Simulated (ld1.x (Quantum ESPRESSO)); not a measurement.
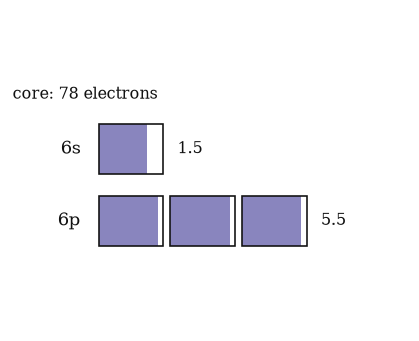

The valence shells of the reference configuration: a box for each of the 2l + 1 orbitals, shaded by the share of the shell that is filled, with the electron count at the right.

**At: pseudopotential generation**

System: astatine (At, Z = 85), core [Xe] 4f14 5d10, reference valence 6s1.5 6p5.5, valence charge 7.
Method: ultrasoft potential, PBE, scalar-relativistic, made with ld1.x (Quantum ESPRESSO) 7.5.

Input:
```
 &input
   title='At', zed=85., rel=1, dft='PBE', iswitch=3,
   config='[Xe] 4f14 5d10 6s1.5 6p5.5 6d-2',
   nld=3, rlderiv=2.00, eminld=-3.0, emaxld=5.0, deld=0.02
 /
 &inputp
   pseudotype=3, tm=.true., lloc=-1, rcloc=1.75,
   nlcc=.true.,
   which_augfun='PSQ', rmatch_augfun_nc=.true.,
   file_pseudopw='At.UPF', file_wfcaegen='ae.wfc', file_wfcncgen='nc.wfc', file_beta='beta', file_chi='chi', file_wfcusgen='us.wfc'
 /
6
6S  1  0   1.50   0.00  1.40  1.85  0.0
6S  1  0   0.00   1.95  1.40  1.85  0.0
6P  2  1   5.50   0.00  1.15  1.15  0.0
6P  2  1   0.00   2.20  1.15  1.15  0.0
6D  3  2  -2.00   0.25  1.30  1.50  0.0
6D  3  2  -2.00   1.50  1.30  1.50  0.0
 &test
   configts(1)='6s1.5 6p5.5'
 /
```

Hardware: 1 CPU thread, shared host.

Run as:
```bash
ld1.x < At.in > At.out
```

The program's output:
```
     Program LD1 v.7.5
     --------------------------- All-electron run ----------------------------

     At
     scalar relativistic calculation

     atomic number is 85.00
     dft =PBE   lsd =0 sic =0 latt =0  beta=0.20 tr2=1.0E-14
     Exchange-correlation= PBE
                           (   1   4   3   4   0   0   0)
     mesh =1285 r(mesh) = 100.21809 a.u. xmin = -7.00 dx = 0.01250
     1 Ry =  13.60569312 eV, c = 137.03599908

     n l     nl                  e(Ry)          e(Ha)          e(eV)
     1 0     1S 1( 2.00)     -7051.8786     -3525.9393    -95945.6966
     2 0     2S 1( 2.00)     -1278.4625      -639.2312    -17394.3678
     2 1     2P 1( 6.00)     -1086.9216      -543.4608    -14788.3217
     3 0     3S 1( 2.00)      -311.9776      -155.9888     -4244.6718
     3 1     3P 1( 6.00)      -257.6579      -128.8290     -3505.6144
     4 0     4S 1( 2.00)       -73.5298       -36.7649     -1000.4241
     4 1     4P 1( 6.00)       -55.7475       -27.8738      -758.4839
     3 2     3D 1(10.00)      -204.9022      -102.4511     -2787.8368
     5 0     5S 1( 2.00)       -13.7719        -6.8860      -187.3766
     5 1     5P 1( 6.00)        -8.6485        -4.3242      -117.6686
     4 2     4D 1(10.00)       -35.9815       -17.9908      -489.5538
     4 3     4F 1(14.00)       -14.3585        -7.1793      -195.3575
     5 2     5D 1(10.00)        -2.9696        -1.4848       -40.4032
     6 0     6S 1( 1.50)        -1.4590        -0.7295       -19.8510
     6 1     6P 1( 5.50)        -0.5132        -0.2566        -6.9824

     final scf error:  5.3E-16 reached in  26 iterations

     Etot =  -45735.390809 Ry,  -22867.695404 Ha, -622261.692207 eV

     Ekin =   52287.756174 Ry,   26143.878087 Ha,  711411.164594 eV
     Encl = -114632.806422 Ry,  -57316.403211 Ha,-1559658.786004 eV
     Eh   =   17431.853345 Ry,    8715.926672 Ha,  237172.447176 eV
     Exc  =    -822.193906 Ry,    -411.096953 Ha,  -11186.517973 eV

     normalization and overlap integrals

     s(1S/1S) =  1.000000  <r> =   0.0153  <r2> =    0.0003  r(max) =   0.0093
     s(2S/2S) =  1.000000  <r> =   0.0643  <r2> =    0.0049  r(max) =   0.0541
     s(2P/2P) =  1.000000  <r> =   0.0588  <r2> =    0.0042  r(max) =   0.0454
     s(3S/3S) =  1.000000  <r> =   0.1659  <r2> =    0.0315  r(max) =   0.1526
     s(3P/3P) =  1.000000  <r> =   0.1685  <r2> =    0.0329  r(max) =   0.1545
     s(4S/4S) =  1.000000  <r> =   0.3632  <r2> =    0.1488  r(max) =   0.3438
     s(4P/4P) =  1.000000  <r> =   0.3884  <r2> =    0.1713  r(max) =   0.3614
     s(3D/3D) =  1.000000  <r> =   0.1528  <r2> =    0.0273  r(max) =   0.1265
     s(5S/5S) =  1.000000  <r> =   0.7884  <r2> =    0.6955  r(max) =   0.7370
     s(5P/5P) =  1.000000  <r> =   0.8948  <r2> =    0.9005  r(max) =   0.8248
     s(4D/4D) =  1.000000  <r> =   0.4064  <r2> =    0.1903  r(max) =   0.3706
     s(4F/4F) =  1.000000  <r> =   0.4177  <r2> =    0.2071  r(max) =   0.3270
     s(5D/5D) =  1.000000  <r> =   1.1208  <r2> =    1.4423  r(max) =   0.9703
     s(6S/6S) =  1.000000  <r> =   1.9446  <r2> =    4.2617  r(max) =   1.7029
     s(6P/6P) =  1.000000  <r> =   2.6066  <r2> =    7.8058  r(max) =   2.1594

     ------------------------ End of All-electron run ------------------------

     --------------------- Generating US pseudopotential ---------------------

      Generating local potential from pseudized AE potential:
      Matching radius rcloc =   1.7500

      Local pseudo, rcloc= 1.746 Estimated cut-off energy=     8.25 Ry

      Computing core charge for nlcc:

       r > 1.56 : true rho core
       r < 1.56 : rho core = a sin(br)/r    a=   7.36  b=   1.73

      Integrated core pseudo-charge :   8.61
      Wfc-us  6S rcutus= 1.836  Estimated cut-off energy=    13.66 Ry
      Wfc-us  6S rcutus= 1.836  Estimated cut-off energy=    20.05 Ry

      Wfc   6P  rcut= 1.142  Using Troullier-Martins method

      Wfc   6P  rcut= 1.142  Using Troullier-Martins method
      Wfc-us  6D rcutus= 1.503  Estimated cut-off energy=    82.35 Ry
      Wfc-us  6D rcutus= 1.503  Estimated cut-off energy=    88.70 Ry

     Q pseudized with Bessel functions
     Expected ecutrho=     716.9906 due to l1=  1   l2=  1

       Warning: n=2, l=1 expected 0 nodes, found 2
       Setting wfc to zero for this iteration
       (This warning will only be printed once per wavefunction)

       Zero norm: self consistency problem; state:  2 (l=  1, j=0.0)

 %%%%%%%%%%%%%%%%%%%%%%%%%%%%%%%%%%%%%%%%%%%%%%%%%%%%%%%%%%%%%%%%%%%%%%%%%%%%%%
     Error in routine chargeps (1):
     negative rho
 %%%%%%%%%%%%%%%%%%%%%%%%%%%%%%%%%%%%%%%%%%%%%%%%%%%%%%%%%%%%%%%%%%%%%%%%%%%%%%

     stopping ...
```

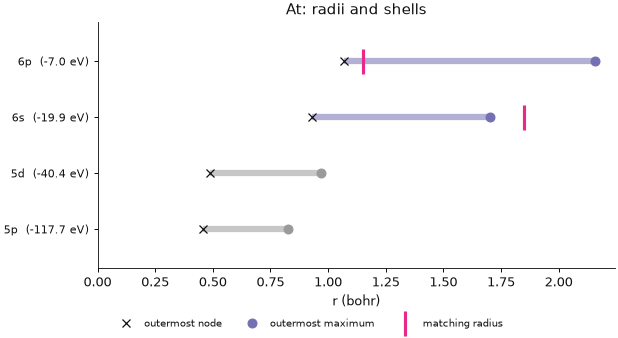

Outer shells of the all-electron reference atom: each bar runs from the outermost node (or the nucleus) to the outermost maximum of u(r); the tick is the radius chosen for the pseudo-wave. Shells without a tick have no pseudo-wave of their own. Levels, nodes and maxima are from ld1.x, scalar-relativistic.

- Radii against the shells: 6s: 1.85 bohr, outside the maximum; 6p: 1.15 bohr, between node and maximum.

What the run reported:

```
quantity                value
 outcome  ended with an error
```

What went wrong:

The generator stopped with the message “chargeps: negative rho”. In words: the spherical valence density built from the smooth waves and the augmentation charge turned negative at some radius.

Run time: the calculation behind this lasted 0.22 s of wall time on one thread (processor not recorded).
